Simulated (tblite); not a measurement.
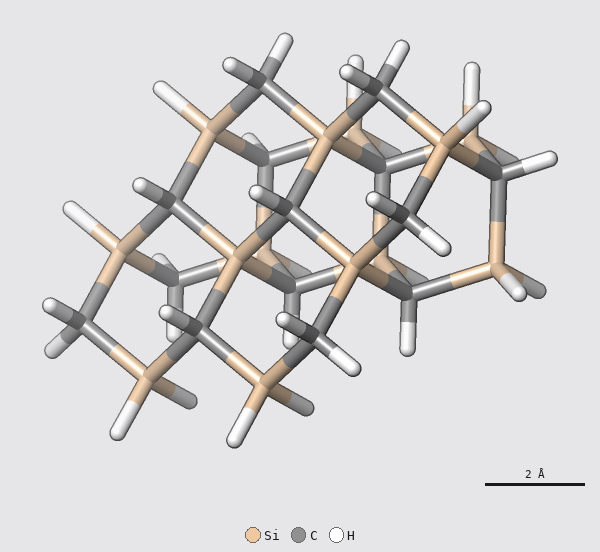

*The input geometry (stick view, seen at a tilt).*

# Run report: C₁₄H₃₄Si₁₃, geometry relaxation

- system: C₁₄H₃₄Si₁₃
- method: GFN2-xTB geometry optimisation, gas phase (tblite 0.8.0)

Log:
```
step      E/eV     max force
  0   -1897.16832    0.953
  1   -1897.32639    0.582
  2   -1897.42918    0.406
  3   -1897.49723    0.562
  4   -1897.56995    0.472
  5   -1897.61114    0.329
  6   -1897.63682    0.229
  7   -1897.65196    0.224
  8   -1897.66544    0.232
  9   -1897.67853    0.166
 10   -1897.68888    0.207
 11   -1897.69776    0.173
 12   -1897.70606    0.188
 13   -1897.71257    0.134
 14   -1897.71731    0.113
 15   -1897.72150    0.131
 16   -1897.72615    0.107
 17   -1897.73048    0.082
 18   -1897.73337    0.071
 19   -1897.73536    0.058
 20   -1897.73742    0.080
 21   -1897.73979    0.083
 22   -1897.74199    0.073
 23   -1897.74365    0.052
 24   -1897.74506    0.058
 25   -1897.74670    0.066
 26   -1897.74847    0.060
 27   -1897.74979    0.059
 28   -1897.75054    0.046
 29   -1897.75107    0.047
 30   -1897.75160    0.041
 31   -1897.75211    0.038
 32   -1897.75254    0.035
 33   -1897.75290    0.031
 34   -1897.75325    0.031
 35   -1897.75362    0.035
 36   -1897.75399    0.037
 37   -1897.75434    0.036
 38   -1897.75466    0.040
 39   -1897.75491    0.032
 40   -1897.75511    0.028
 41   -1897.75528    0.019
```

Trajectory as extended XYZ (Å, eV, eV/Å), 3 of the 24 frames kept, from step=0 to step=41:
```
61
Properties=species:S:1:pos:R:3:forces:R:3 step=0 energy=-1897.16832
Si   -3.3607   -1.2155   -0.7177    0.2250   0.3850  -0.6080
C    -3.3688    0.5689   -1.3523    0.0270  -0.3540   0.3370
C     1.2640   -2.1059   -1.3444    0.0480  -0.0460  -0.1990
C    -1.8249   -2.0992   -1.3516   -0.1610  -0.2870   0.2340
C    -0.2837   -4.7748   -1.3420   -0.1380   0.1540  -0.0520
C     2.7970   -1.2142    1.1693   -0.0040   0.1660   0.1160
Si    2.8004   -1.2120   -0.7194   -0.2180   0.2770  -0.0120
C    -0.2793   -1.2110    1.1734    0.0310  -0.0260   0.0550
Si   -0.2800   -1.2158   -0.7165   -0.1130   0.0280  -0.2560
Si    1.2560   -2.1044    1.8028    0.0210  -0.0970  -0.2710
C     1.2567   -3.8848    1.1698   -0.0420   0.0200   0.0650
Si    1.2563   -3.8856   -0.7161   -0.1540   0.1020  -0.0220
Si   -1.8276   -3.8829   -0.7111    0.4710   0.3410  -0.7550
C     1.2610    3.2356   -1.3481   -0.2550   0.1820  -0.0500
C     2.7981    0.5714   -1.3452    0.1660  -0.2000  -0.2180
C    -1.8261    3.2368   -1.3391    0.2430   0.0620  -0.3890
C    -0.2823    0.5682   -1.3445   -0.0750   0.0260  -0.1080
C    -0.2838    4.1228    1.1709    0.0140   0.0090   0.2030
Si   -0.2833    4.1280   -0.7136    0.0680  -0.3750  -0.1210
Si    1.2616    3.2371    1.8039   -0.5740  -0.2290  -0.1290
C     1.2565    1.4601    1.1734    0.1700  -0.0980   0.1830
Si    1.2579    1.4578   -0.7163    0.1250   0.0590  -0.2810
Si    2.8037    0.5709    1.8078   -0.5640  -0.3950  -0.4120
Si   -1.8284    3.2319    1.7997    0.4350  -0.0870   0.1010
C    -1.8237    1.4589    1.1728   -0.0550   0.0220   0.1020
Si   -1.8303    1.4554   -0.7136   -0.0620  -0.0560  -0.2940
Si   -0.2820    0.5686    1.8005   -0.1720  -0.1090  -0.2580
H    -4.5420   -1.8919   -1.1949   -0.5640  -0.3130  -0.1500
H    -3.3650   -1.2133    0.7219   -0.1240  -0.0590   0.6140
H    -3.3645    0.5667   -2.4320   -0.2240   0.1020  -0.1640
H    -4.2520    1.0807   -0.9832   -0.0850  -0.0110  -0.2270
H     1.2569   -2.1023   -2.4352    0.0500  -0.0230   0.0470
H    -1.8252   -2.1035   -2.4373   -0.0200  -0.0160  -0.0780
H    -0.2806   -4.7749   -2.4317   -0.0230  -0.1960   0.1300
H    -0.2815   -5.7994   -0.9854   -0.0160  -0.0570  -0.1700
H     3.6908   -1.7253    1.5323   -0.1300   0.0750  -0.0230
H     3.9753   -1.8924   -1.2002    0.7380  -0.4020  -0.3090
H    -1.1717   -1.7250    1.5326    0.1280   0.0870   0.0210
H     1.2599   -2.1075    3.2411    0.0050  -0.0320   0.9390
H     2.1440   -4.3940    1.5364   -0.1600  -0.0960   0.0790
H     0.3688   -4.3997    1.5390    0.2990  -0.0480   0.0460
H     2.4405   -4.5680   -1.1924    0.5660  -0.3390  -0.2540
H    -2.9950   -4.5614   -1.1997   -0.6620  -0.3970  -0.1840
H    -1.8216   -3.8841    0.7221   -0.1390  -0.0790   0.7460
H     1.2551    3.2379   -2.4330    0.1880   0.1280  -0.0340
H     2.1469    3.7517   -0.9855   -0.0460  -0.0110  -0.2830
H     2.8027    0.5664   -2.4360    0.1920   0.1190   0.1450
H     3.6900    1.0827   -0.9798   -0.1260  -0.0930  -0.3230
H    -2.7125    3.7505   -0.9819   -0.0060   0.0290  -0.2560
H    -1.8223    3.2369   -2.4334   -0.1840   0.1290   0.2310
H    -0.2836    0.5590   -2.4323    0.0080   0.0450  -0.0490
H    -0.2761    5.1552    1.5349   -0.0370  -0.2470  -0.0280
H    -0.2831    5.4835   -1.1960    0.0000   0.8630  -0.3140
H     2.4312    3.9135    1.3182    0.7110   0.4320  -0.1000
H     1.2595    3.2353    3.2427    0.0740   0.0580   0.7360
H     3.9756    1.2481    1.3218    0.6840   0.3720  -0.0880
H     2.8069    0.5606    3.2393    0.0720   0.0340   0.8900
H    -2.9972    3.9227    1.3205   -0.6410   0.3660  -0.0760
H    -1.8241    3.2355    3.2452   -0.0760   0.0430   0.5930
H    -2.7150    0.9444    1.5342    0.1020   0.0830   0.0240
H    -0.2865    0.5672    3.2427   -0.0110  -0.0190   0.9120
61
Properties=species:S:1:pos:R:3:forces:R:3 step=18 energy=-1897.73337
Si   -3.4351   -1.2417   -0.7421    0.0080   0.0180  -0.0190
C    -3.4022    0.5466   -1.3584    0.0400   0.0570   0.0170
C     1.2896   -2.1289   -1.3499   -0.0010  -0.0200  -0.0080
C    -1.8705   -2.1332   -1.3225    0.0370   0.0150   0.0200
C    -0.2919   -4.7892   -1.3490    0.0260  -0.0110  -0.0030
C     2.8017   -1.1870    1.1763   -0.0060  -0.0260  -0.0270
Si    2.8409   -1.2252   -0.7295   -0.0020   0.0330  -0.0130
C    -0.2381   -1.2024    1.1721   -0.0120   0.0230   0.0080
Si   -0.2850   -1.2272   -0.7381    0.0080  -0.0460   0.0260
Si    1.2819   -2.1187    1.8350   -0.0040   0.0170   0.0060
C     1.3003   -3.8974    1.1660    0.0010   0.0110   0.0150
Si    1.2865   -3.9232   -0.7332   -0.0070  -0.0200   0.0260
Si   -1.8731   -3.9356   -0.7443    0.0160  -0.0090  -0.0270
C     1.2446    3.2725   -1.4008    0.0080  -0.0400   0.0130
C     2.8207    0.5490   -1.4008   -0.0400   0.0300   0.0060
C    -1.8112    3.2694   -1.4065    0.0020  -0.0080   0.0080
C    -0.2823    0.5796   -1.3501   -0.0020  -0.0490  -0.0230
C    -0.2817    4.1147    1.1728   -0.0110   0.0160  -0.0390
Si   -0.2844    4.1769   -0.7365    0.0080  -0.0150  -0.0130
Si    1.2723    3.2512    1.8461   -0.0410   0.0410   0.0160
C     1.2887    1.4755    1.1825    0.0200   0.0390  -0.0140
Si    1.2892    1.4794   -0.7448   -0.0110  -0.0130   0.0080
Si    2.8205    0.5832    1.8506    0.0050  -0.0290   0.0180
Si   -1.8378    3.2682    1.8545    0.0320   0.0040   0.0150
C    -1.8061    1.5065    1.1653   -0.0110   0.0000  -0.0110
Si   -1.8510    1.4776   -0.7472    0.0250   0.0210   0.0000
Si   -0.2745    0.5809    1.8168    0.0190   0.0410  -0.0100
H    -4.6495   -1.9256   -1.2218   -0.0250  -0.0160  -0.0610
H    -3.5211   -1.2637    0.7281   -0.0120   0.0010   0.0130
H    -3.4347    0.5711   -2.4461   -0.0060  -0.0320   0.0250
H    -4.2956    1.0649   -1.0175    0.0030  -0.0130   0.0060
H     1.3044   -2.1413   -2.4388   -0.0150   0.0380  -0.0200
H    -1.8610   -2.1259   -2.4145   -0.0340  -0.0230   0.0300
H    -0.2766   -4.8236   -2.4363   -0.0380   0.0220  -0.0020
H    -0.2911   -5.8256   -1.0199   -0.0050   0.0050   0.0270
H     3.6933   -1.6946    1.5414    0.0000   0.0230   0.0060
H     4.0640   -1.9162   -1.2118    0.0210  -0.0220  -0.0010
H    -1.1295   -1.7044    1.5441    0.0010  -0.0170  -0.0080
H     1.2836   -2.1556    3.3177    0.0080  -0.0040   0.0410
H     2.1700   -4.4227    1.5513    0.0190   0.0090  -0.0340
H     0.4334   -4.4345    1.5419    0.0110  -0.0010   0.0140
H     2.4811   -4.6471   -1.2379   -0.0210   0.0020  -0.0150
H    -3.0648   -4.6544   -1.2337    0.0010  -0.0070  -0.0550
H    -1.9482   -3.9953    0.7256   -0.0090  -0.0210   0.0040
H     1.2505    3.2790   -2.4883   -0.0230   0.0040   0.0190
H     2.1429    3.7960   -1.0847   -0.0090   0.0020  -0.0200
H     2.8319    0.5490   -2.4880   -0.0170  -0.0170   0.0160
H     3.7235    1.0650   -1.0842   -0.0190  -0.0150  -0.0190
H    -2.7087    3.7962   -1.0927   -0.0030  -0.0150  -0.0070
H    -1.8162    3.2827   -2.4939    0.0350  -0.0140   0.0110
H    -0.2796    0.5732   -2.4393    0.0060   0.0270  -0.0380
H    -0.2750    5.1407    1.5391    0.0130  -0.0180   0.0130
H    -0.2852    5.5841   -1.2086   -0.0050   0.0300   0.0030
H     2.4921    3.9898    1.4531    0.0010   0.0100  -0.0180
H     1.2765    3.2835    3.3216   -0.0320  -0.0240   0.0250
H     4.0683    1.2710    1.4582    0.0240   0.0220  -0.0150
H     2.8472    0.5643    3.3257   -0.0420  -0.0050   0.0340
H    -3.0717    3.9863    1.4665    0.0140   0.0080  -0.0370
H    -1.8590    3.2838    3.3294    0.0490  -0.0260   0.0290
H    -2.6903    0.9888    1.5335   -0.0080  -0.0050   0.0040
H    -0.3079    0.5615    3.3044    0.0080   0.0100   0.0370
61
Properties=species:S:1:pos:R:3:forces:R:3 step=41 energy=-1897.75528
Si   -3.4486   -1.2436   -0.7494   -0.0090  -0.0050  -0.0040
C    -3.3927    0.5543   -1.3383   -0.0030  -0.0120   0.0020
C     1.2835   -2.1292   -1.3455    0.0110   0.0080   0.0030
C    -1.8722   -2.1401   -1.2929   -0.0150   0.0060  -0.0090
C    -0.2969   -4.7963   -1.3392   -0.0060  -0.0010   0.0000
C     2.8031   -1.1738    1.1776   -0.0010  -0.0020  -0.0150
Si    2.8358   -1.2219   -0.7291    0.0080   0.0060   0.0040
C    -0.2370   -1.1959    1.1935    0.0070   0.0070   0.0020
Si   -0.2867   -1.2341   -0.7165   -0.0090  -0.0090  -0.0010
Si    1.2895   -2.1108    1.8442    0.0110   0.0020   0.0010
C     1.3271   -3.8860    1.1646    0.0040  -0.0050   0.0070
Si    1.2806   -3.9239   -0.7341   -0.0090   0.0030   0.0030
Si   -1.8922   -3.9561   -0.7564   -0.0030   0.0090  -0.0080
C     1.2369    3.2681   -1.4098    0.0000   0.0040   0.0000
C     2.8023    0.5462   -1.4141    0.0000  -0.0060   0.0010
C    -1.7914    3.2617   -1.4166    0.0060   0.0090   0.0000
C    -0.2792    0.5665   -1.3459   -0.0070   0.0030   0.0040
C    -0.2747    4.1304    1.1687   -0.0070   0.0030  -0.0110
Si   -0.2797    4.1880   -0.7390    0.0050  -0.0060   0.0050
Si    1.2710    3.2672    1.8554   -0.0170  -0.0040  -0.0040
C     1.2941    1.4938    1.1838   -0.0020  -0.0090   0.0000
Si    1.2837    1.4805   -0.7409    0.0080   0.0050  -0.0010
Si    2.8155    0.5924    1.8638   -0.0020  -0.0130  -0.0050
Si   -1.8172    3.2724    1.8632    0.0100   0.0010   0.0020
C    -1.7962    1.5118    1.1721    0.0040  -0.0020   0.0060
Si   -1.8360    1.4779   -0.7389   -0.0170   0.0080   0.0030
Si   -0.2629    0.5934    1.8276    0.0030   0.0020   0.0020
H    -4.6380   -1.9132   -1.3146    0.0020   0.0050  -0.0110
H    -3.6034   -1.2945    0.7151    0.0040   0.0030  -0.0050
H    -3.4315    0.5784   -2.4254   -0.0100   0.0050   0.0050
H    -4.2823    1.0747   -0.9909    0.0040  -0.0060  -0.0030
H     1.2879   -2.1273   -2.4351   -0.0070   0.0040   0.0020
H    -1.8624   -2.1319   -2.3849    0.0010   0.0000  -0.0070
H    -0.2878   -4.8324   -2.4267    0.0040  -0.0040   0.0020
H    -0.2920   -5.8307   -1.0039    0.0000   0.0010   0.0050
H     3.6989   -1.6755    1.5412   -0.0080   0.0090   0.0000
H     4.0596   -1.9205   -1.2049   -0.0050   0.0040   0.0010
H    -1.1265   -1.6997    1.5690    0.0060   0.0060  -0.0030
H     1.3033   -2.1536    3.3278    0.0020  -0.0080   0.0180
H     2.2234   -4.3863    1.5213    0.0100  -0.0020   0.0000
H     0.4876   -4.4488    1.5641    0.0010  -0.0030   0.0070
H     2.4608   -4.6528   -1.2631    0.0050   0.0000  -0.0020
H    -3.0585   -4.6534   -1.3346    0.0040  -0.0010  -0.0150
H    -2.0240   -4.0748    0.7056    0.0030   0.0050   0.0070
H     1.2155    3.2612   -2.4969    0.0000  -0.0010   0.0000
H     2.1449    3.7919   -1.1242   -0.0010  -0.0010   0.0050
H     2.7816    0.5284   -2.5007    0.0030  -0.0030   0.0030
H     3.7133    1.0657   -1.1312   -0.0040  -0.0050   0.0000
H    -2.7019    3.7859   -1.1392    0.0000  -0.0040   0.0050
H    -1.7625    3.2539   -2.5036    0.0020  -0.0060   0.0000
H    -0.2764    0.5601   -2.4360    0.0000   0.0030   0.0000
H    -0.2697    5.1547    1.5390    0.0020  -0.0040  -0.0040
H    -0.2869    5.5986   -1.2078    0.0020  -0.0170   0.0030
H     2.4910    4.0172    1.4873    0.0060  -0.0020  -0.0100
H     1.2348    3.2700    3.3319    0.0040   0.0030   0.0070
H     4.0695    1.2861    1.4989    0.0060   0.0030   0.0000
H     2.7876    0.5588    3.3404    0.0080   0.0010   0.0020
H    -3.0484    3.9974    1.4834   -0.0020   0.0010   0.0020
H    -1.7938    3.2617    3.3390   -0.0050   0.0100   0.0040
H    -2.6800    0.9939    1.5417   -0.0030   0.0040  -0.0020
H    -0.2841    0.5857    3.3178   -0.0020   0.0000  -0.0010
```

This output came from the following input.

The input:
```
{"job": {"kind": "relax", "xc": "GFN2-xTB", "basis": "xTB"}, "charge": 0, "multiplicity": 1}
Si    -3.360700    -1.215500    -0.717700
C     -3.368800     0.568900    -1.352300
C      1.264000    -2.105900    -1.344400
C     -1.824900    -2.099200    -1.351600
C     -0.283700    -4.774800    -1.342000
C      2.797000    -1.214200     1.169300
Si     2.800400    -1.212000    -0.719400
C     -0.279300    -1.211000     1.173400
Si    -0.280000    -1.215800    -0.716500
Si     1.256000    -2.104400     1.802800
C      1.256700    -3.884800     1.169800
Si     1.256300    -3.885600    -0.716100
Si    -1.827600    -3.882900    -0.711100
C      1.261000     3.235600    -1.348100
C      2.798100     0.571400    -1.345200
C     -1.826100     3.236800    -1.339100
C     -0.282300     0.568200    -1.344500
C     -0.283800     4.122800     1.170900
Si    -0.283300     4.128000    -0.713600
Si     1.261600     3.237100     1.803900
C      1.256500     1.460100     1.173400
Si     1.257900     1.457800    -0.716300
Si     2.803700     0.570900     1.807800
Si    -1.828400     3.231900     1.799700
C     -1.823700     1.458900     1.172800
Si    -1.830300     1.455400    -0.713600
Si    -0.282000     0.568600     1.800500
H     -4.542000    -1.891900    -1.194900
H     -3.365000    -1.213300     0.721900
H     -3.364500     0.566700    -2.432000
H     -4.252000     1.080700    -0.983200
H      1.256900    -2.102300    -2.435200
H     -1.825200    -2.103500    -2.437300
H     -0.280600    -4.774900    -2.431700
H     -0.281500    -5.799400    -0.985400
H      3.690800    -1.725300     1.532300
H      3.975300    -1.892400    -1.200200
H     -1.171700    -1.725000     1.532600
H      1.259900    -2.107500     3.241100
H      2.144000    -4.394000     1.536400
H      0.368800    -4.399700     1.539000
H      2.440500    -4.568000    -1.192400
H     -2.995000    -4.561400    -1.199700
H     -1.821600    -3.884100     0.722100
H      1.255100     3.237900    -2.433000
H      2.146900     3.751700    -0.985500
H      2.802700     0.566400    -2.436000
H      3.690000     1.082700    -0.979800
H     -2.712500     3.750500    -0.981900
H     -1.822300     3.236900    -2.433400
H     -0.283600     0.559000    -2.432300
H     -0.276100     5.155200     1.534900
H     -0.283100     5.483500    -1.196000
H      2.431200     3.913500     1.318200
H      1.259500     3.235300     3.242700
H      3.975600     1.248100     1.321800
H      2.806900     0.560600     3.239300
H     -2.997200     3.922700     1.320500
H     -1.824100     3.235500     3.245200
H     -2.715000     0.944400     1.534200
H     -0.286500     0.567200     3.242700
```

The first line tells a small driver script what to run in tblite; the rest is the geometry in Å.

Launch command:
```bash
OMP_NUM_THREADS=2 python <driver script> task.json out
```

Results in brief:

| quantity | value |
| --- | --- |
| outcome | converged |
| total energy | −1897.7553 eV |
| HOMO | −9.40 eV |
| LUMO | −4.86 eV |
| point group | C1 |
| dipole moment | 1.22 D |
| hardware | 2 CPU threads, shared host |
| wall time | 7.4 s (CPU time 8.3 s) |
| peak memory | 0.14 GiB |

Hardware used: 2 threads of Intel Xeon 6975P-C. The machine was shared with other jobs.
